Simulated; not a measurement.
**CH6FIOSi2: molecular dynamics**

The plan is to follow the molecule's vibrations and see whether its bonds hold. The start is relaxed first. Runs: 150 steps of 0.5 fs at constant energy, with velocities drawn for 500 K; 40 steps of 2 fs at constant energy (fourth-order Milne integrator), with velocities drawn for 700 K. SMILES of the start: CO[SiH](F)[SiH2]I.

Method: RHF/def2-SVP.

## 1. The starting structure

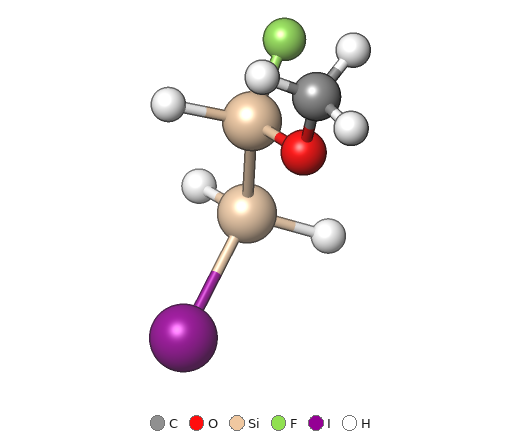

The starting structure, seen from a free direction (carbon grey, oxygen red, silicon light orange, fluorine green, iodine purple, hydrogen white).

Coordinates:

```xyz
12

C    -0.3553   -2.2918    0.4423
O    -0.4496   -0.8425    0.6058
Si    0.3575    0.1131   -0.4914
F     0.0368   -0.3455   -1.9564
Si   -0.0523    2.3523   -0.1808
I     0.6672    3.0954    2.0746
H     0.6486   -2.6249    0.5047
H    -0.9499   -2.6901    1.2265
H    -0.8494   -2.5249   -0.4824
H     1.8441   -0.1644   -0.2943
H    -1.5175    2.6647   -0.2747
H     0.6968    3.2034   -1.1400
```

## 2. Preparing the start

input.yaml

```yaml
crystal:
  periodic: [false, false, false]
  atoms:
    - { symbol: C, position_ang: [-0.3553, -2.2918, 0.4423] }
    - { symbol: O, position_ang: [-0.4496, -0.8425, 0.6058] }
    - { symbol: Si, position_ang: [0.3575, 0.1131, -0.4914] }
    - { symbol: F, position_ang: [0.0368, -0.3455, -1.9564] }
    - { symbol: Si, position_ang: [-0.0523, 2.3523, -0.1808] }
    - { symbol: I, position_ang: [0.6672, 3.0954, 2.0746] }
    - { symbol: H, position_ang: [0.6486, -2.6249, 0.5047] }
    - { symbol: H, position_ang: [-0.9499, -2.6901, 1.2265] }
    - { symbol: H, position_ang: [-0.8494, -2.5249, -0.4824] }
    - { symbol: H, position_ang: [1.8441, -0.1644, -0.2943] }
    - { symbol: H, position_ang: [-1.5175, 2.6647, -0.2747] }
    - { symbol: H, position_ang: [0.6968, 3.2034, -1.14] }
basis:
  gaussian: { orbitals: def2-SVP }
hamiltonian:
  xc: hf
relax:
  f_tol: 0.02
  max_steps: 40
```

On the command line:

```sh
dft run input.yaml --threads 2 --pin off --max-ram 3072MiB --backend cpu --events-out ev --progress --plain --runs-dir out
```

What it wrote, cut to the lines that bear on the results:

```text
Warning: RAYON_NUM_THREADS=2 ignored (pool sized by the plan → 2); use --threads N
[...]
Functional definition: HF
[...]
1488 factors; integrals over basis functions are off by at most 2.9e-4 eV
[...]
mean field -29659.03098971 eV, -1089.9492852584 hartree, gradient 1.4e-5 eV, S^2 0.000000; 0 other end points of the search recorded, 0 dependent functions left out
[...]
reference -29659.03098971 eV, -1089.9492852584 hartree; 41, 41 occupied and 93, 93 virtual orbitals, 1488 factors
relax step   1: F+E_penalty+E_count = -29659.03098971 eV  Δ(F+E_penalty+E_count) = +0.000e0 eV  max|allowed force component| = 2.771e0 eV/Å  Δτ_max = 0.0000 Å  (35 SCF iters, accepted)
[...]
relax step   3: F+E_penalty+E_count = -29659.33588402 eV  Δ(F+E_penalty+E_count) = -1.026e-1 eV  max|allowed force component| = 6.420e-1 eV/Å  Δτ_max = 0.1202 Å  (34 SCF iters, accepted)
[...]
relax step   5: F+E_penalty+E_count = -29659.37430639 eV  Δ(F+E_penalty+E_count) = -1.406e-2 eV  max|allowed force component| = 1.585e-1 eV/Å  Δτ_max = 0.0359 Å  (36 SCF iters, accepted)
[...]
relax step   7: F+E_penalty+E_count = -29659.38289626 eV  Δ(F+E_penalty+E_count) = -2.831e-3 eV  max|allowed force component| = 6.942e-2 eV/Å  Δτ_max = 0.0405 Å  (35 SCF iters, accepted)
[...]
relax step   9: F+E_penalty+E_count = -29659.38435433 eV  Δ(F+E_penalty+E_count) = -1.214e-3 eV  max|allowed force component| = 1.162e-1 eV/Å  Δτ_max = 0.0583 Å  (35 SCF iters, accepted)
[...]
1488 factors; integrals over basis functions are off by at most 3.7e-4 eV
mean field -29659.38489191 eV, -1089.9622909245 hartree, gradient 4.7e-5 eV, S^2 0.000000; 1 other end points of the search recorded, 0 dependent functions left out
[...]
reference -29659.38489191 eV, -1089.9622909245 hartree; 41, 41 occupied and 93, 93 virtual orbitals, 1488 factors
Total energy: -29659.38489191 eV, -1089.9622909245 hartree
Atom 0 at    -0.429276    -2.226207     0.510205 Å, force     0.000192     0.004401     0.004310 eV/Å
Atom 1 at    -0.446767    -0.841915     0.300101 Å, force     0.000962    -0.001327     0.000085 eV/Å
Atom 2 at     0.497999     0.111263    -0.618019 Å, force    -0.001165     0.002031    -0.002736 eV/Å
Atom 3 at     0.200140    -0.174590    -2.179654 Å, force     0.000107     0.000360     0.001279 eV/Å
Atom 4 at    -0.093092     2.341175    -0.158492 Å, force     0.002875    -0.003863     0.003102 eV/Å
Atom 5 at     0.700481     2.873226     2.132685 Å, force     0.000013    -0.002321    -0.003052 eV/Å
Atom 6 at     0.584613    -2.586553     0.698793 Å, force    -0.000234    -0.001087    -0.000610 eV/Å
Atom 7 at    -1.043836    -2.451275     1.378851 Å, force     0.000722     0.000208    -0.001521 eV/Å
Atom 8 at    -0.835548    -2.753625    -0.353680 Å, force     0.001061     0.000668    -0.001608 eV/Å
Atom 9 at     1.928069    -0.184495    -0.414953 Å, force    -0.001352    -0.001159     0.002020 eV/Å
Atom 10 at    -1.553928     2.545962    -0.186989 Å, force    -0.002954     0.001308    -0.000909 eV/Å
Atom 11 at     0.568145     3.291832    -1.074948 Å, force    -0.000225     0.000781    -0.000360 eV/Å
Dipole moment:     0.007153    -0.373661    -0.049215 e Å
```

Run time: 75 s. Hardware: 2 threads of Arm Neoverse N1, shared host; peak memory 0.36 GiB.

The steps of the relaxation:

```tsv
step	energy from step 1 (eV)	largest force component (eV/Å)
1	0.0000	2.7709
2	-0.2023	1.4351
3	-0.3049	0.6420
4	-0.3293	0.4177
5	-0.3433	0.1585
6	-0.3491	0.1133
7	-0.3519	0.0694
8	-0.3522	0.0510
9	-0.3534	0.1162
10x	-0.3509	0.1022
11	-0.3539	0.0044
```

Step 1 is the start. 1 step was tried and not accepted (marked x).

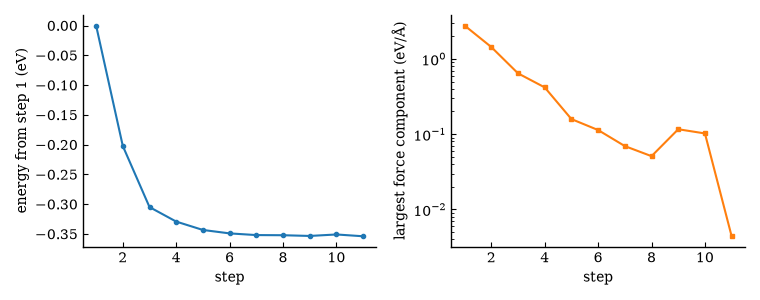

How energy and force went from step to step.

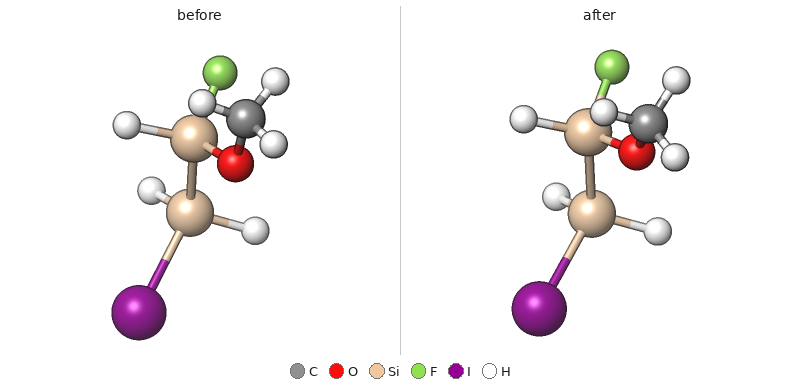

Before and after, at one scale.

After: Bond lengths: C1–O2 1.400 Å, O2–Si3 1.626 Å, Si3–F4 1.615 Å, Si3–Si5 2.352 Å, Si5–I6 2.482 Å, C1–H7 1.092 Å, C1–H8 1.088 Å, C1–H9 1.091 Å, Si3–H10 1.474 Å, Si5–H11 1.475 Å, Si5–H12 1.477 Å. Angles (14 of 19 angles, heavy atoms first): C1–O2–Si3 131.1°, O2–Si3–F4 109.6°, O2–Si3–Si5 107.4°, F4–Si3–Si5 108.1°, Si3–Si5–I6 107.6°, O2–C1–H7 111.3°, O2–C1–H8 108.5°, O2–C1–H9 110.8°, O2–Si3–H10 111.6°, F4–Si3–H10 106.1°, Si5–Si3–H10 114.0°, Si3–Si5–H11 112.1°, Si3–Si5–H12 112.1°, I6–Si5–H11 107.7°.

## 3. Run 1

150 steps of 0.5 fs at constant energy, with velocities drawn for 500 K, from the relaxed start.

input.yaml

```yaml
crystal:
  periodic: [false, false, false]
  atoms:
    - { symbol: C, position_ang: [-0.429276, -2.226207, 0.510205] }
    - { symbol: O, position_ang: [-0.446767, -0.841915, 0.300101] }
    - { symbol: Si, position_ang: [0.497999, 0.111263, -0.618019] }
    - { symbol: F, position_ang: [0.20014, -0.17459, -2.179654] }
    - { symbol: Si, position_ang: [-0.093092, 2.341175, -0.158492] }
    - { symbol: I, position_ang: [0.700481, 2.873226, 2.132685] }
    - { symbol: H, position_ang: [0.584613, -2.586553, 0.698793] }
    - { symbol: H, position_ang: [-1.043836, -2.451275, 1.378851] }
    - { symbol: H, position_ang: [-0.835548, -2.753625, -0.35368] }
    - { symbol: H, position_ang: [1.928069, -0.184495, -0.414953] }
    - { symbol: H, position_ang: [-1.553928, 2.545962, -0.186989] }
    - { symbol: H, position_ang: [0.568145, 3.291832, -1.074948] }
basis:
  gaussian: { orbitals: def2-SVP }
hamiltonian:
  xc: hf
md:
  timestep: 0.5
  n_steps: 150
  ensemble: nve
  temperature: 500.0
  initial_velocities: maxwell_boltzmann
  seed: 313853
```

On the command line:

```sh
dft run input.yaml --threads 2 --pin off --max-ram 3072MiB --backend cpu --events-out ev --progress --plain --runs-dir out
```

What it wrote, cut to the lines that bear on the results:

```text
Warning: RAYON_NUM_THREADS=2 ignored (pool sized by the plan → 2); use --threads N
[...]
Functional definition: HF
[...]
1484 factors; integrals over basis functions are off by at most 3.6e-4 eV
[...]
mean field -29659.38488334 eV, -1089.9622906097 hartree, gradient 1.5e-5 eV, S^2 0.000000; 0 other end points of the search recorded, 0 dependent functions left out
[...]
reference -29659.38488334 eV, -1089.9622906097 hartree; 41, 41 occupied and 93, 93 virtual orbitals, 1484 factors
md step     0: t =     0.00 fs  T =   500.0 K  F+E_penalty+E_count = -29659.38488334 eV  E_kin = 0.646300 eV  conserved = -29658.73858335 eV  (35 SCF iters)
[...]
md step    18: t =     9.00 fs  T =   331.6 K  F+E_penalty+E_count = -29659.16595582 eV  E_kin = 0.428613 eV  conserved = -29658.73734275 eV  (37 SCF iters)
[...]
md step    36: t =    18.00 fs  T =   274.4 K  F+E_penalty+E_count = -29659.09147821 eV  E_kin = 0.354715 eV  conserved = -29658.73676299 eV  (37 SCF iters)
[...]
md step    54: t =    27.00 fs  T =   294.6 K  F+E_penalty+E_count = -29659.11809481 eV  E_kin = 0.380851 eV  conserved = -29658.73724388 eV  (36 SCF iters)
[...]
md step    72: t =    36.00 fs  T =   291.2 K  F+E_penalty+E_count = -29659.11404960 eV  E_kin = 0.376456 eV  conserved = -29658.73759381 eV  (36 SCF iters)
md step    73: t =    36.50 fs  T =   280.6 K  F+E_penalty+E_count = -29659.10008403 eV  E_kin = 0.362760 eV  conserved = -29658.73732375 eV  (36 SCF iters)
md step    74: t =    37.00 fs  T =   271.5 K  F+E_penalty+E_count = -29659.08799942 eV  E_kin = 0.350926 eV  conserved = -29658.73707346 eV  (36 SCF iters)
```

## 4. More of the same log: dynamics from the start

Output, continued, cut to the lines that bear on the results:

```text
md step    75: t =    37.50 fs  T =   266.8 K  F+E_penalty+E_count = -29659.08175809 eV  E_kin = 0.344847 eV  conserved = -29658.73691068 eV  (36 SCF iters)
[...]
md step    94: t =    47.00 fs  T =   205.1 K  F+E_penalty+E_count = -29659.00205131 eV  E_kin = 0.265151 eV  conserved = -29658.73690019 eV  (36 SCF iters)
[...]
md step   113: t =    56.50 fs  T =   265.7 K  F+E_penalty+E_count = -29659.08115138 eV  E_kin = 0.343451 eV  conserved = -29658.73770042 eV  (36 SCF iters)
[...]
md step   132: t =    66.00 fs  T =   304.9 K  F+E_penalty+E_count = -29659.13178145 eV  E_kin = 0.394114 eV  conserved = -29658.73766776 eV  (36 SCF iters)
[...]
md step   149: t =    74.50 fs  T =   264.7 K  F+E_penalty+E_count = -29659.07934025 eV  E_kin = 0.342196 eV  conserved = -29658.73714402 eV  (36 SCF iters)
[...]
Atom 2 at     0.669934    -0.007004    -0.683772 Å, force    -0.751578     1.180466    -0.758003 eV/Å
Atom 3 at    -0.028136    -0.340151    -2.115720 Å, force     0.239978     0.275740     0.094367 eV/Å
Atom 4 at    -0.133210     2.169811    -0.074482 Å, force    -0.422947    -0.256466     0.566474 eV/Å
Atom 5 at     0.697114     2.979020     2.174309 Å, force    -0.159795    -0.325346    -0.424259 eV/Å
Atom 6 at    -0.362300    -3.062858    -0.172699 Å, force     0.017898     0.401146    -0.100602 eV/Å
Atom 7 at    -1.504212    -2.286126     0.920476 Å, force     0.337317     0.267235     0.087249 eV/Å
Atom 8 at    -1.445962    -1.756456    -0.737510 Å, force    -0.840247    -0.414715    -0.925431 eV/Å
Atom 9 at     2.092590    -0.074104    -0.878688 Å, force     0.697687    -0.077499     0.029160 eV/Å
Atom 10 at    -1.637709     2.234291    -0.049292 Å, force     0.520920    -0.176340     0.094229 eV/Å
Atom 11 at     0.320232     3.194529    -0.987771 Å, force     0.272193     0.415667    -0.499629 eV/Å
Dipole moment:    -0.104846    -0.384635    -0.218770 e Å
```

It took 14 min on 2 threads of Arm Neoverse N1, shared host; peak memory 0.35 GiB.

## 5. The trajectory

The trajectory, every 8 steps (energies from step 0):

```tsv
time (fs)	T (K)	potential energy change (meV/atom)	total energy change (meV/atom)
0.0	500	0.0	0.00
4.0	337	17.7	0.12
8.0	310	20.6	0.13
12.0	370	14.1	0.10
16.0	300	21.7	0.11
20.0	344	16.9	0.05
24.0	301	21.5	0.11
28.0	302	21.5	0.11
32.0	298	21.9	0.11
36.0	291	22.6	0.08
40.0	327	18.7	0.07
44.0	266	25.4	0.11
48.0	224	29.9	0.13
52.0	325	18.9	0.08
56.0	286	23.1	0.05
60.0	219	30.4	0.13
64.0	328	18.6	0.08
68.0	253	26.8	0.14
72.0	275	24.3	0.08
75.0	275	24.3	0.10
```

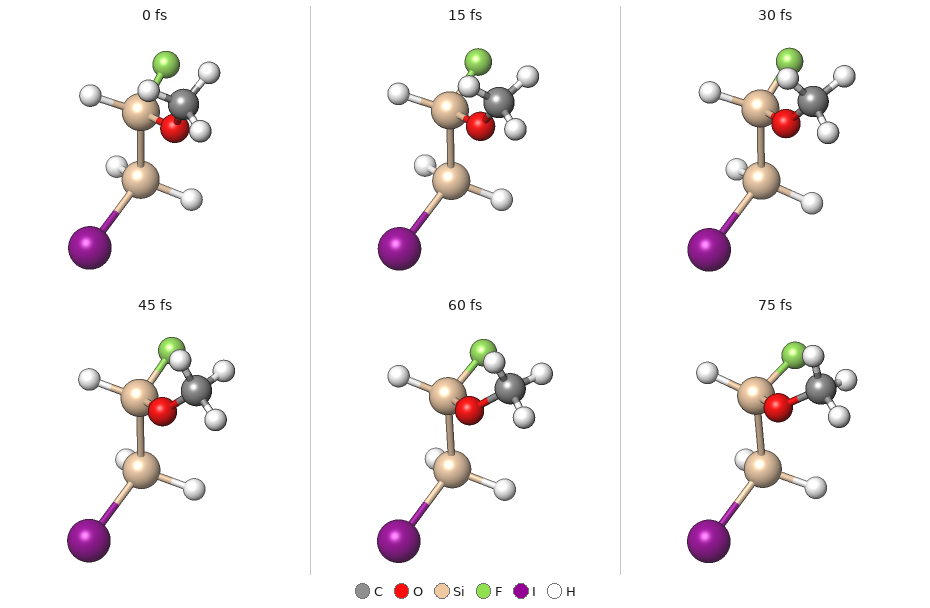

Six frames of the run, seen from a free direction. Sticks join atoms within a bonding distance in each frame.

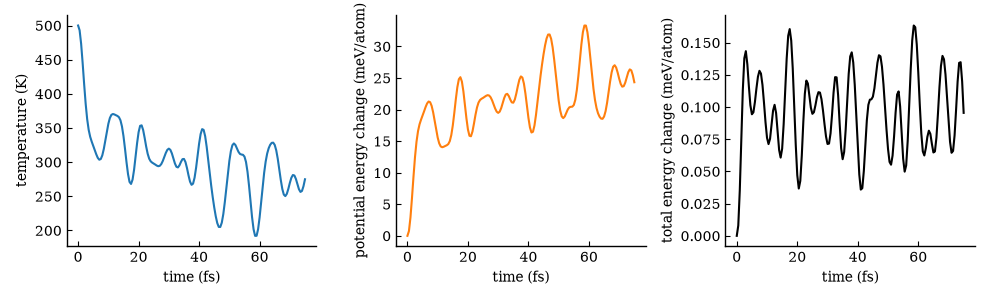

Traces against time; each panel has its own scale.

[end of part 1 of 2]
